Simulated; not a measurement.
Input

```
crystal:
  periodic: [false, false, false]
  atoms:
    - {symbol: In, position_ang: [-0.641310, -0.403586, -0.796027]}
    - {symbol: N, position_ang: [1.418431, -0.940766, 0.544501]}
    - {symbol: O, position_ang: [-0.237912, -2.043832, -1.552806]}
    - {symbol: H, position_ang: [1.359825, -1.770436, -0.054535]}
    - {symbol: C, position_ang: [-1.313850, 1.472306, -0.105397]}
    - {symbol: H, position_ang: [1.380672, -1.230556, 1.514543]}
    - {symbol: H, position_ang: [2.308788, -0.483188, 0.388713]}
    - {symbol: H, position_ang: [-2.223224, 1.771404, -0.625416]}
    - {symbol: H, position_ang: [-1.513729, 1.410099, 0.964739]}
    - {symbol: H, position_ang: [-0.537588, 2.218356, -0.278314]}
basis:
  gaussian: {orbitals: def2-TZVPP}
hamiltonian: {xc: pbe0, dispersion: d4}
output: {orbitals: {seedname: orbitals}}
```

Run with:

```sh
dft run in.yaml --threads 4 --pin off --events-out ev --progress --plain --max-ram 9574MiB
```

The product side of a reaction path; geometry: PBE0-D4/def2-TZVP; core potentials replace the inner electrons of In.

Level of theory: RKS PBE0-D4/def2-TZVPP.

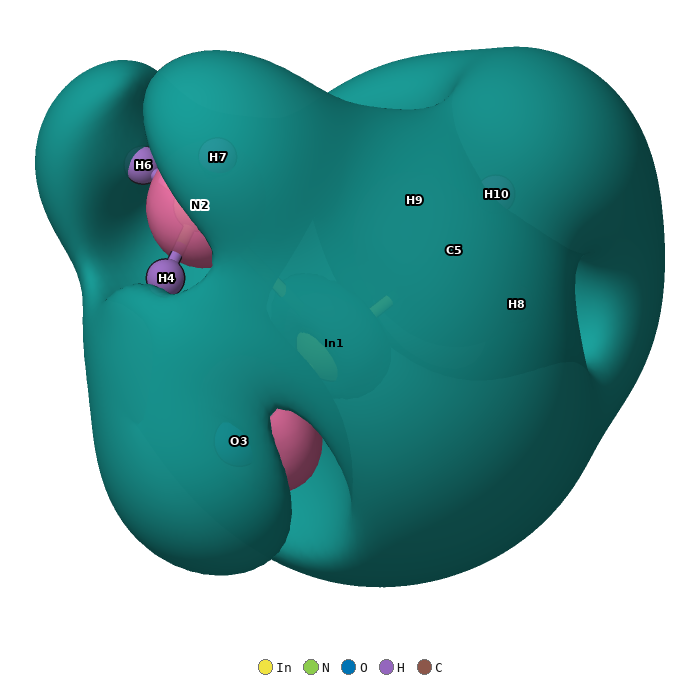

CH6InNO. One frontier orbital at ±0.04 Å⁻³ᐟ² (teal and pink are the two phases), seen at a tilt.

Which orbital is it: HOMO or LUMO?

The LUMO, at −0.54 eV. Its weight (Hirshfeld) is mainly on In1 (about 45 %), C5 (about 15 %) and O3 (about 15 %).

Timing: a run of the PBE0-D4/def2-TZVPP calculation behind this (10 atoms in its input) needed 2.3 s of wall time on 4 threads of Arm Neoverse V1. The host was shared with other jobs. The program was a development build.
